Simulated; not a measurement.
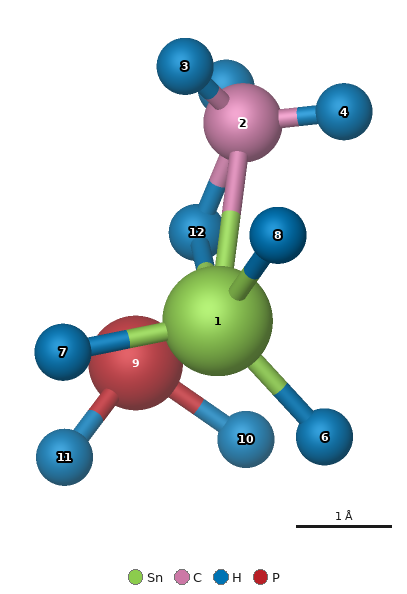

**Figure 1.** The starting structure (ball-and-stick view, seen at an oblique angle; atoms are numbered from 1 in the order of the input). Sticks mark near contacts. Bond lengths as drawn: C–H 1.09 to 1.37 Å, C–Sn 2.42 Å, H–P 1.42 Å and H–Sn 1.69 to 2.00 Å.

# Molecular dynamics, with input and output: CH$_{9}$PSn (part 1 of 5)

CH$_{9}$PSn, computed with RKS BHLYP/def2-SVP.

It belongs to a series of runs on one base structure; here: dynamics from the highest image of the converged band. Figures and captions count atoms from 1; the log counts them from 0 in places.

### The input
```yaml
crystal:
  periodic: [false, false, false]
  atoms:
    - { symbol: Sn, position_ang: [0.214087, 0.1185, 0.058658] }
    - { symbol: C, position_ang: [-0.068231, 0.059511, 2.465224] }
    - { symbol: H, position_ang: [-1.160245, 0.043706, 2.441727] }
    - { symbol: H, position_ang: [0.332589, -0.94834, 2.594979] }
    - { symbol: H, position_ang: [0.245181, 0.664636, 3.323314] }
    - { symbol: H, position_ang: [1.737444, -0.322301, -0.536058] }
    - { symbol: H, position_ang: [-0.726208, 1.332376, -0.655202] }
    - { symbol: H, position_ang: [-0.739913, -1.327947, 0.09439] }
    - { symbol: P, position_ang: [1.772515, 2.518584, 1.307751] }
    - { symbol: H, position_ang: [2.960195, 1.840312, 0.928658] }
    - { symbol: H, position_ang: [1.488899, 2.990411, 0.000393] }
    - { symbol: H, position_ang: [0.640287, 1.019852, 1.795864] }
basis:
  gaussian: { orbitals: def2-SVP }
hamiltonian:
  xc: { name: BHLYP }
md:
  timestep: 0.5
  n_steps: 200
  ensemble: nve
  temperature: 300.0
  initial_velocities: maxwell_boltzmann
  seed: 11592
```

Launch command:
```bash
dft run input.yaml --threads 2 --pin off --max-ram 3072MiB --backend cpu --events-out ev --progress --plain --runs-dir out
```

### Log
```
Engine: dft, aarch64-unknown-linux-gnu
Functional definition: BHLYP
  parameter a = 0.5
  exchange = (1 - a)*b88_x + a*exact_x
  correlation = lyp_c
1207 factors; integrals over basis functions are off by at most 3.7e-4 eV
mean field evaluation 1: about -16290.2449 eV, gradient 3.2e1 eV
mean field evaluation 2: about -16290.7989 eV, gradient 2.8e1 eV
mean field evaluation 4: about -16292.9136 eV, gradient 1.2e0 eV
mean field evaluation 8: about -16292.9616 eV, gradient 1.3e-2 eV
mean field evaluation 16: about -16292.9616 eV, gradient 2.4e-5 eV
mean field -16292.96164306 eV, -598.7552966163 hartree, gradient 2.4e-5 eV, S^2 0.000000; 0 other end points of the search recorded, 0 dependent functions left out
the calculation of the forces begins
reference -16292.96183302 eV, -598.7553035972 hartree; 26, 26 occupied and 77, 77 virtual orbitals, 1207 factors
md step     0: t =     0.00 fs  T =   300.0 K  F+E_penalty+E_count = -16292.96164306 eV  E_kin = 0.387780 eV  conserved = -16292.57386306 eV  (26 SCF iters)
these checks for a lower state are left out or cut short: starts, cluster_reference, orbital_swaps, neighbouring_geometries, increment
1207 factors; integrals over basis functions are off by at most 3.7e-4 eV
mean field -16292.95628029 eV, -598.7550995381 hartree, gradient 8.3e-6 eV, S^2 0.000000; 0 other end points of the search recorded, 0 dependent functions left out
the calculation of the forces begins
reference -16292.95647024 eV, -598.7551065189 hartree; 26, 26 occupied and 77, 77 virtual orbitals, 1207 factors
md step     1: t =     0.50 fs  T =   295.9 K  F+E_penalty+E_count = -16292.95628029 eV  E_kin = 0.382542 eV  conserved = -16292.57373804 eV  (32 SCF iters)
[... from here on the SCF iterations and repeated set-up lines of each step are left out, up to the last step ...]
md step     2: t =     1.00 fs  T =   285.0 K  F+E_penalty+E_count = -16292.94188149 eV  E_kin = 0.368393 eV  conserved = -16292.57348805 eV  (32 SCF iters)
md step     3: t =     1.50 fs  T =   270.0 K  F+E_penalty+E_count = -16292.92225736 eV  E_kin = 0.349064 eV  conserved = -16292.57319384 eV  (32 SCF iters)
md step     4: t =     2.00 fs  T =   254.6 K  F+E_penalty+E_count = -16292.90198086 eV  E_kin = 0.329052 eV  conserved = -16292.57292895 eV  (32 SCF iters)
md step     5: t =     2.50 fs  T =   241.7 K  F+E_penalty+E_count = -16292.88521925 eV  E_kin = 0.312474 eV  conserved = -16292.57274480 eV  (32 SCF iters)
md step     6: t =     3.00 fs  T =   233.8 K  F+E_penalty+E_count = -16292.87488976 eV  E_kin = 0.302222 eV  conserved = -16292.57266792 eV  (26 SCF iters)
md step     7: t =     3.50 fs  T =   231.7 K  F+E_penalty+E_count = -16292.87222300 eV  E_kin = 0.299525 eV  conserved = -16292.57269823 eV  (26 SCF iters)
md step     8: t =     4.00 fs  T =   235.1 K  F+E_penalty+E_count = -16292.87675801 eV  E_kin = 0.303948 eV  conserved = -16292.57280991 eV  (32 SCF iters)
md step     9: t =     4.50 fs  T =   242.8 K  F+E_penalty+E_count = -16292.88676428 eV  E_kin = 0.313812 eV  conserved = -16292.57295191 eV  (31 SCF iters)
md step    10: t =     5.00 fs  T =   253.0 K  F+E_penalty+E_count = -16292.90007395 eV  E_kin = 0.327023 eV  conserved = -16292.57305117 eV  (31 SCF iters)
md step    11: t =     5.50 fs  T =   264.8 K  F+E_penalty+E_count = -16292.91525346 eV  E_kin = 0.342230 eV  conserved = -16292.57302385 eV  (31 SCF iters)
md step    12: t =     6.00 fs  T =   278.6 K  F+E_penalty+E_count = -16292.93291645 eV  E_kin = 0.360116 eV  conserved = -16292.57280067 eV  (30 SCF iters)
md step    13: t =     6.50 fs  T =   297.4 K  F+E_penalty+E_count = -16292.95677903 eV  E_kin = 0.384415 eV  conserved = -16292.57236367 eV  (30 SCF iters)
md step    14: t =     7.00 fs  T =   326.6 K  F+E_penalty+E_count = -16292.99390293 eV  E_kin = 0.422123 eV  conserved = -16292.57178016 eV  (30 SCF iters)
md step    15: t =     7.50 fs  T =   373.2 K  F+E_penalty+E_count = -16293.05365879 eV  E_kin = 0.482454 eV  conserved = -16292.57120501 eV  (30 SCF iters)
md step    16: t =     8.00 fs  T =   444.5 K  F+E_penalty+E_count = -16293.14541770 eV  E_kin = 0.574576 eV  conserved = -16292.57084163 eV  (30 SCF iters)
md step    17: t =     8.50 fs  T =   545.2 K  F+E_penalty+E_count = -16293.27558350 eV  E_kin = 0.704694 eV  conserved = -16292.57088998 eV  (25 SCF iters)
md step    18: t =     9.00 fs  T =   675.5 K  F+E_penalty+E_count = -16293.44472458 eV  E_kin = 0.873184 eV  conserved = -16292.57154026 eV  (29 SCF iters)
md step    19: t =     9.50 fs  T =   829.3 K  F+E_penalty+E_count = -16293.64492212 eV  E_kin = 1.071900 eV  conserved = -16292.57302203 eV  (29 SCF iters)
md step    20: t =    10.00 fs  T =   991.1 K  F+E_penalty+E_count = -16293.85671921 eV  E_kin = 1.281099 eV  conserved = -16292.57562040 eV  (29 SCF iters)
md step    21: t =    10.50 fs  T =  1134.3 K  F+E_penalty+E_count = -16294.04563718 eV  E_kin = 1.466140 eV  conserved = -16292.57949684 eV  (28 SCF iters)
md step    22: t =    11.00 fs  T =  1220.1 K  F+E_penalty+E_count = -16294.16123838 eV  E_kin = 1.577092 eV  conserved = -16292.58414670 eV  (28 SCF iters)
md step    23: t =    11.50 fs  T =  1206.4 K  F+E_penalty+E_count = -16294.14696182 eV  E_kin = 1.559448 eV  conserved = -16292.58751432 eV  (27 SCF iters)
md step    24: t =    12.00 fs  T =  1072.8 K  F+E_penalty+E_count = -16293.97251114 eV  E_kin = 1.386739 eV  conserved = -16292.58577235 eV  (27 SCF iters)
md step    25: t =    12.50 fs  T =   859.7 K  F+E_penalty+E_count = -16293.68758467 eV  E_kin = 1.111224 eV  conserved = -16292.57636026 eV  (28 SCF iters)
md step    26: t =    13.00 fs  T =   684.1 K  F+E_penalty+E_count = -16293.44865896 eV  E_kin = 0.884322 eV  conserved = -16292.56433722 eV  (28 SCF iters)
md step    27: t =    13.50 fs  T =   677.1 K  F+E_penalty+E_count = -16293.43661960 eV  E_kin = 0.875224 eV  conserved = -16292.56139592 eV  (28 SCF iters)
md step    28: t =    14.00 fs  T =   869.0 K  F+E_penalty+E_count = -16293.69422896 eV  E_kin = 1.123252 eV  conserved = -16292.57097653 eV  (28 SCF iters)
md step    29: t =    14.50 fs  T =  1158.4 K  F+E_penalty+E_count = -16294.08029156 eV  E_kin = 1.497288 eV  conserved = -16292.58300322 eV  (28 SCF iters)
md step    30: t =    15.00 fs  T =  1406.3 K  F+E_penalty+E_count = -16294.40621969 eV  E_kin = 1.817781 eV  conserved = -16292.58843867 eV  (27 SCF iters)
md step    31: t =    15.50 fs  T =  1533.7 K  F+E_penalty+E_count = -16294.56969433 eV  E_kin = 1.982496 eV  conserved = -16292.58719818 eV  (27 SCF iters)
md step    32: t =    16.00 fs  T =  1535.8 K  F+E_penalty+E_count = -16294.56833366 eV  E_kin = 1.985219 eV  conserved = -16292.58311458 eV  (28 SCF iters)
md step    33: t =    16.50 fs  T =  1447.3 K  F+E_penalty+E_count = -16294.44973617 eV  E_kin = 1.870754 eV  conserved = -16292.57898266 eV  (28 SCF iters)
md step    34: t =    17.00 fs  T =  1310.1 K  F+E_penalty+E_count = -16294.26926935 eV  E_kin = 1.693479 eV  conserved = -16292.57579028 eV  (28 SCF iters)
md step    35: t =    17.50 fs  T =  1159.6 K  F+E_penalty+E_count = -16294.07243309 eV  E_kin = 1.498853 eV  conserved = -16292.57358011 eV  (25 SCF iters)
md step    36: t =    18.00 fs  T =  1021.1 K  F+E_penalty+E_count = -16293.89197641 eV  E_kin = 1.319833 eV  conserved = -16292.57214384 eV  (30 SCF iters)
md step    37: t =    18.50 fs  T =   911.7 K  F+E_penalty+E_count = -16293.74975308 eV  E_kin = 1.178457 eV  conserved = -16292.57129626 eV  (30 SCF iters)
md step    38: t =    19.00 fs  T =   841.7 K  F+E_penalty+E_count = -16293.65892277 eV  E_kin = 1.088023 eV  conserved = -16292.57089998 eV  (30 SCF iters)
md step    39: t =    19.50 fs  T =   816.1 K  F+E_penalty+E_count = -16293.62577013 eV  E_kin = 1.054937 eV  conserved = -16292.57083306 eV  (30 SCF iters)
md step    40: t =    20.00 fs  T =   835.9 K  F+E_penalty+E_count = -16293.65144419 eV  E_kin = 1.080458 eV  conserved = -16292.57098648 eV  (30 SCF iters)
md step    41: t =    20.50 fs  T =   899.2 K  F+E_penalty+E_count = -16293.73356745 eV  E_kin = 1.162266 eV  conserved = -16292.57130134 eV  (30 SCF iters)
md step    42: t =    21.00 fs  T =  1002.1 K  F+E_penalty+E_count = -16293.86716219 eV  E_kin = 1.295359 eV  conserved = -16292.57180281 eV  (30 SCF iters)
md step    43: t =    21.50 fs  T =  1138.6 K  F+E_penalty+E_count = -16294.04436991 eV  E_kin = 1.471765 eV  conserved = -16292.57260445 eV  (30 SCF iters)
md step    44: t =    22.00 fs  T =  1298.9 K  F+E_penalty+E_count = -16294.25288005 eV  E_kin = 1.678994 eV  conserved = -16292.57388617 eV  (28 SCF iters)
md step    45: t =    22.50 fs  T =  1468.1 K  F+E_penalty+E_count = -16294.47345487 eV  E_kin = 1.897611 eV  conserved = -16292.57584410 eV  (28 SCF iters)
md step    46: t =    23.00 fs  T =  1623.7 K  F+E_penalty+E_count = -16294.67742425 eV  E_kin = 2.098840 eV  conserved = -16292.57858382 eV  (27 SCF iters)
md step    47: t =    23.50 fs  T =  1736.1 K  F+E_penalty+E_count = -16294.82598163 eV  E_kin = 2.244112 eV  conserved = -16292.58186934 eV  (27 SCF iters)
md step    48: t =    24.00 fs  T =  1772.0 K  F+E_penalty+E_count = -16294.87512832 eV  E_kin = 2.290435 eV  conserved = -16292.58469381 eV  (27 SCF iters)
md step    49: t =    24.50 fs  T =  1707.7 K  F+E_penalty+E_count = -16294.79227388 eV  E_kin = 2.207345 eV  conserved = -16292.58492879 eV  (27 SCF iters)
md step    50: t =    25.00 fs  T =  1552.9 K  F+E_penalty+E_count = -16294.58756876 eV  E_kin = 2.007336 eV  conserved = -16292.58023229 eV  (27 SCF iters)
md step    51: t =    25.50 fs  T =  1371.2 K  F+E_penalty+E_count = -16294.34372554 eV  E_kin = 1.772407 eV  conserved = -16292.57131867 eV  (28 SCF iters)
md step    52: t =    26.00 fs  T =  1264.3 K  F+E_penalty+E_count = -16294.19856410 eV  E_kin = 1.634173 eV  conserved = -16292.56439080 eV  (28 SCF iters)
md step    53: t =    26.50 fs  T =  1306.2 K  F+E_penalty+E_count = -16294.25427224 eV  E_kin = 1.688366 eV  conserved = -16292.56590635 eV  (25 SCF iters)
md step    54: t =    27.00 fs  T =  1481.5 K  F+E_penalty+E_count = -16294.48907133 eV  E_kin = 1.914936 eV  conserved = -16292.57413485 eV  (27 SCF iters)
md step    55: t =    27.50 fs  T =  1700.8 K  F+E_penalty+E_count = -16294.78014766 eV  E_kin = 2.198508 eV  conserved = -16292.58163937 eV  (28 SCF iters)
md step    56: t =    28.00 fs  T =  1874.2 K  F+E_penalty+E_count = -16295.00675503 eV  E_kin = 2.422540 eV  conserved = -16292.58421512 eV  (28 SCF iters)
md step    57: t =    28.50 fs  T =  1959.4 K  F+E_penalty+E_count = -16295.11546634 eV  E_kin = 2.532668 eV  conserved = -16292.58279785 eV  (27 SCF iters)
md step    58: t =    29.00 fs  T =  1960.2 K  F+E_penalty+E_count = -16295.11366015 eV  E_kin = 2.533741 eV  conserved = -16292.57991873 eV  (27 SCF iters)
md step    59: t =    29.50 fs  T =  1901.6 K  F+E_penalty+E_count = -16295.03523695 eV  E_kin = 2.457981 eV  conserved = -16292.57725625 eV  (27 SCF iters)
md step    60: t =    30.00 fs  T =  1810.1 K  F+E_penalty+E_count = -16294.91513377 eV  E_kin = 2.339780 eV  conserved = -16292.57535409 eV  (27 SCF iters)
md step    61: t =    30.50 fs  T =  1706.2 K  F+E_penalty+E_count = -16294.77959429 eV  E_kin = 2.205457 eV  conserved = -16292.57413680 eV  (28 SCF iters)
md step    62: t =    31.00 fs  T =  1603.5 K  F+E_penalty+E_count = -16294.64601499 eV  E_kin = 2.072655 eV  conserved = -16292.57335952 eV  (28 SCF iters)
md step    63: t =    31.50 fs  T =  1511.0 K  F+E_penalty+E_count = -16294.52588449 eV  E_kin = 1.953060 eV  conserved = -16292.57282475 eV  (28 SCF iters)
md step    64: t =    32.00 fs  T =  1435.1 K  F+E_penalty+E_count = -16294.42738606 eV  E_kin = 1.854954 eV  conserved = -16292.57243223 eV  (28 SCF iters)
md step    65: t =    32.50 fs  T =  1380.6 K  F+E_penalty+E_count = -16294.35673541 eV  E_kin = 1.784587 eV  conserved = -16292.57214885 eV  (28 SCF iters)
md step    66: t =    33.00 fs  T =  1351.2 K  F+E_penalty+E_count = -16294.31856839 eV  E_kin = 1.746600 eV  conserved = -16292.57196837 eV  (29 SCF iters)
md step    67: t =    33.50 fs  T =  1349.3 K  F+E_penalty+E_count = -16294.31593847 eV  E_kin = 1.744049 eV  conserved = -16292.57188975 eV  (29 SCF iters)
md step    68: t =    34.00 fs  T =  1375.8 K  F+E_penalty+E_count = -16294.35025257 eV  E_kin = 1.778337 eV  conserved = -16292.57191516 eV  (29 SCF iters)
md step    69: t =    34.50 fs  T =  1430.5 K  F+E_penalty+E_count = -16294.42118224 eV  E_kin = 1.849123 eV  conserved = -16292.57205902 eV  (28 SCF iters)
md step    70: t =    35.00 fs  T =  1511.7 K  F+E_penalty+E_count = -16294.52642740 eV  E_kin = 1.954070 eV  conserved = -16292.57235701 eV  (28 SCF iters)
md step    71: t =    35.50 fs  T =  1615.6 K  F+E_penalty+E_count = -16294.66120661 eV  E_kin = 2.088337 eV  conserved = -16292.57286993 eV  (25 SCF iters)
md step    72: t =    36.00 fs  T =  1735.8 K  F+E_penalty+E_count = -16294.81742130 eV  E_kin = 2.243737 eV  conserved = -16292.57368415 eV  (28 SCF iters)
md step    73: t =    36.50 fs  T =  1862.6 K  F+E_penalty+E_count = -16294.98251839 eV  E_kin = 2.407612 eV  conserved = -16292.57490659 eV  (28 SCF iters)
md step    74: t =    37.00 fs  T =  1981.7 K  F+E_penalty+E_count = -16295.13818815 eV  E_kin = 2.561547 eV  conserved = -16292.57664095 eV  (28 SCF iters)
md step    75: t =    37.50 fs  T =  2073.7 K  F+E_penalty+E_count = -16295.25938843 eV  E_kin = 2.680498 eV  conserved = -16292.57889067 eV  (28 SCF iters)
md step    76: t =    38.00 fs  T =  2115.1 K  F+E_penalty+E_count = -16295.31527555 eV  E_kin = 2.733960 eV  conserved = -16292.58131524 eV  (27 SCF iters)
md step    77: t =    38.50 fs  T =  2083.1 K  F+E_penalty+E_count = -16295.27551724 eV  E_kin = 2.692625 eV  conserved = -16292.58289221 eV  (27 SCF iters)
md step    78: t =    39.00 fs  T =  1968.6 K  F+E_penalty+E_count = -16295.12647681 eV  E_kin = 2.544671 eV  conserved = -16292.58180621 eV  (27 SCF iters)
md step    79: t =    39.50 fs  T =  1795.1 K  F+E_penalty+E_count = -16294.89689505 eV  E_kin = 2.320287 eV  conserved = -16292.57660796 eV  (28 SCF iters)
md step    80: t =    40.00 fs  T =  1628.7 K  F+E_penalty+E_count = -16294.67424236 eV  E_kin = 2.105233 eV  conserved = -16292.56900889 eV  (27 SCF iters)
md step    81: t =    40.50 fs  T =  1555.0 K  F+E_penalty+E_count = -16294.57464220 eV  E_kin = 2.009993 eV  conserved = -16292.56464900 eV  (27 SCF iters)
md step    82: t =    41.00 fs  T =  1620.3 K  F+E_penalty+E_count = -16294.66212069 eV  E_kin = 2.094440 eV  conserved = -16292.56768037 eV  (27 SCF iters)
md step    83: t =    41.50 fs  T =  1792.5 K  F+E_penalty+E_count = -16294.89233804 eV  E_kin = 2.317027 eV  conserved = -16292.57531079 eV  (27 SCF iters)
md step    84: t =    42.00 fs  T =  1987.6 K  F+E_penalty+E_count = -16295.15057985 eV  E_kin = 2.569121 eV  conserved = -16292.58145903 eV  (26 SCF iters)
md step    85: t =    42.50 fs  T =  2130.5 K  F+E_penalty+E_count = -16295.33717813 eV  E_kin = 2.753863 eV  conserved = -16292.58331467 eV  (26 SCF iters)
md step    86: t =    43.00 fs  T =  2189.6 K  F+E_penalty+E_count = -16295.41223076 eV  E_kin = 2.830297 eV  conserved = -16292.58193347 eV  (27 SCF iters)
md step    87: t =    43.50 fs  T =  2170.9 K  F+E_penalty+E_count = -16295.38547639 eV  E_kin = 2.806110 eV  conserved = -16292.57936661 eV  (26 SCF iters)
md step    88: t =    44.00 fs  T =  2097.5 K  F+E_penalty+E_count = -16295.28812404 eV  E_kin = 2.711194 eV  conserved = -16292.57693005 eV  (26 SCF iters)
md step    89: t =    44.50 fs  T =  1994.2 K  F+E_penalty+E_count = -16295.15274590 eV  E_kin = 2.577655 eV  conserved = -16292.57509124 eV  (26 SCF iters)
md step    90: t =    45.00 fs  T =  1880.9 K  F+E_penalty+E_count = -16295.00506147 eV  E_kin = 2.431201 eV  conserved = -16292.57386042 eV  (24 SCF iters)
md step    91: t =    45.50 fs  T =  1771.4 K  F+E_penalty+E_count = -16294.86277812 eV  E_kin = 2.289678 eV  conserved = -16292.57309980 eV  (27 SCF iters)
md step    92: t =    46.00 fs  T =  1674.5 K  F+E_penalty+E_count = -16294.73706975 eV  E_kin = 2.164409 eV  conserved = -16292.57266078 eV  (27 SCF iters)
md step    93: t =    46.50 fs  T =  1595.3 K  F+E_penalty+E_count = -16294.63451987 eV  E_kin = 2.062098 eV  conserved = -16292.57242141 eV  (27 SCF iters)
md step    94: t =    47.00 fs  T =  1536.8 K  F+E_penalty+E_count = -16294.55881874 eV  E_kin = 1.986530 eV  conserved = -16292.57228840 eV  (27 SCF iters)
md step    95: t =    47.50 fs  T =  1500.8 K  F+E_penalty+E_count = -16294.51209716 eV  E_kin = 1.939902 eV  conserved = -16292.57219517 eV  (27 SCF iters)
md step    96: t =    48.00 fs  T =  1488.3 K  F+E_penalty+E_count = -16294.49589486 eV  E_kin = 1.923785 eV  conserved = -16292.57210949 eV  (27 SCF iters)
md step    97: t =    48.50 fs  T =  1500.6 K  F+E_penalty+E_count = -16294.51166355 eV  E_kin = 1.939643 eV  conserved = -16292.57202094 eV  (28 SCF iters)
md step    98: t =    49.00 fs  T =  1538.6 K  F+E_penalty+E_count = -16294.56075737 eV  E_kin = 1.988781 eV  conserved = -16292.57197590 eV  (27 SCF iters)
md step    99: t =    49.50 fs  T =  1602.8 K  F+E_penalty+E_count = -16294.64376866 eV  E_kin = 2.071724 eV  conserved = -16292.57204474 eV  (27 SCF iters)
md step   100: t =    50.00 fs  T =  1692.1 K  F+E_penalty+E_count = -16294.75948338 eV  E_kin = 2.187182 eV  conserved = -16292.57230101 eV  (27 SCF iters)
md step   101: t =    50.50 fs  T =  1803.4 K  F+E_penalty+E_count = -16294.90381502 eV  E_kin = 2.331013 eV  conserved = -16292.57280174 eV  (28 SCF iters)
md step   102: t =    51.00 fs  T =  1930.5 K  F+E_penalty+E_count = -16295.06901910 eV  E_kin = 2.495425 eV  conserved = -16292.57359406 eV  (28 SCF iters)
md step   103: t =    51.50 fs  T =  2064.3 K  F+E_penalty+E_count = -16295.24310991 eV  E_kin = 2.668365 eV  conserved = -16292.57474464 eV  (28 SCF iters)
md step   104: t =    52.00 fs  T =  2191.5 K  F+E_penalty+E_count = -16295.40910217 eV  E_kin = 2.832749 eV  conserved = -16292.57635361 eV  (27 SCF iters)
md step   105: t =    52.50 fs  T =  2294.2 K  F+E_penalty+E_count = -16295.54399028 eV  E_kin = 2.965505 eV  conserved = -16292.57848539 eV  (27 SCF iters)
md step   106: t =    53.00 fs  T =  2350.0 K  F+E_penalty+E_count = -16295.61860418 eV  E_kin = 3.037652 eV  conserved = -16292.58095228 eV  (26 SCF iters)
md step   107: t =    53.50 fs  T =  2335.3 K  F+E_penalty+E_count = -16295.60159866 eV  E_kin = 3.018654 eV  conserved = -16292.58294502 eV  (27 SCF iters)
md step   108: t =    54.00 fs  T =  2235.7 K  F+E_penalty+E_count = -16295.47260297 eV  E_kin = 2.889817 eV  conserved = -16292.58278627 eV  (25 SCF iters)
md step   109: t =    54.50 fs  T =  2063.9 K  F+E_penalty+E_count = -16295.24652746 eV  E_kin = 2.667809 eV  conserved = -16292.57871842 eV  (27 SCF iters)
md step   110: t =    55.00 fs  T =  1875.7 K  F+E_penalty+E_count = -16294.99580428 eV  E_kin = 2.424499 eV  conserved = -16292.57130572 eV  (27 SCF iters)
md step   111: t =    55.50 fs  T =  1757.2 K  F+E_penalty+E_count = -16294.83661765 eV  E_kin = 2.271366 eV  conserved = -16292.56525156 eV  (28 SCF iters)
md step   112: t =    56.00 fs  T =  1774.4 K  F+E_penalty+E_count = -16294.85935849 eV  E_kin = 2.293558 eV  conserved = -16292.56580039 eV  (28 SCF iters)
md step   113: t =    56.50 fs  T =  1921.4 K  F+E_penalty+E_count = -16295.05602128 eV  E_kin = 2.483658 eV  conserved = -16292.57236363 eV  (28 SCF iters)
```

Run time: a run of the BHLYP/def2-SVP dynamics calculation behind this (12 atoms in its input) took 9.9 min on 2 threads of Arm Neoverse V1, with a peak memory of 0.23 GiB. The host was shared with other jobs. The program was a development build.
